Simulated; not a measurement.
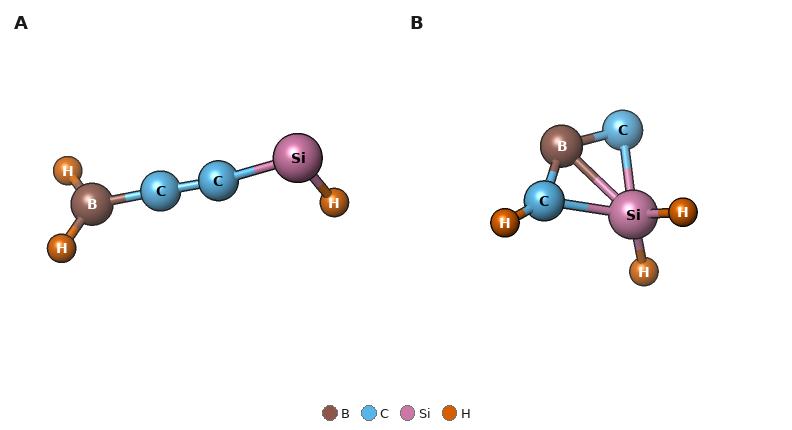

2 stationary structures of one formula. Geometries: PBE0-D4/def2-TZVP. Electronic energies: PBE0-D4/def2-TZVPP, without zero-point energy. No frequency run is at hand to confirm each as a minimum. Each is one conformer, not always the lowest.

Which is lowest in energy, and by how much?

A is lowest; B lies 1.789 eV above it (Cs).

Give E(B) − E(A) in eV at these levels too: ωB97M-V/def2-TZVPP; PBE-D4/def2-TZVPP; PBE0-D4/def2-TZVPP; B3LYP-D4/def2-TZVPP; RHF-CCSD(T) (frozen core)/def2-TZVPP; r2SCAN-D4/def2-TZVPP; PBE0-D4/def2-TZVP.

```
                               level  E(B) − E(A) (eV)
                  ωB97M-V/def2-TZVPP            +1.879
                   PBE-D4/def2-TZVPP            +1.829
                  PBE0-D4/def2-TZVPP            +1.789
                 B3LYP-D4/def2-TZVPP            +2.104
RHF-CCSD(T) (frozen core)/def2-TZVPP            +1.777
                r2SCAN-D4/def2-TZVPP            +1.778
                   PBE0-D4/def2-TZVP            +1.794
```

Timing: 14 timed runs behind this (inputs of 7 atoms) took 1.8 to 34 s of wall time each (median 4.8 s), on 2 threads of Arm Neoverse V1. For example: PBE-D4/def2-TZVPP (2 runs), 1.8 to 2.5 s each; CCSD(T)/def2-TZVPP (2 runs), 32 to 34 s each. This isn't a like-for-like benchmark. The hosts were shared, and the program was a development build.
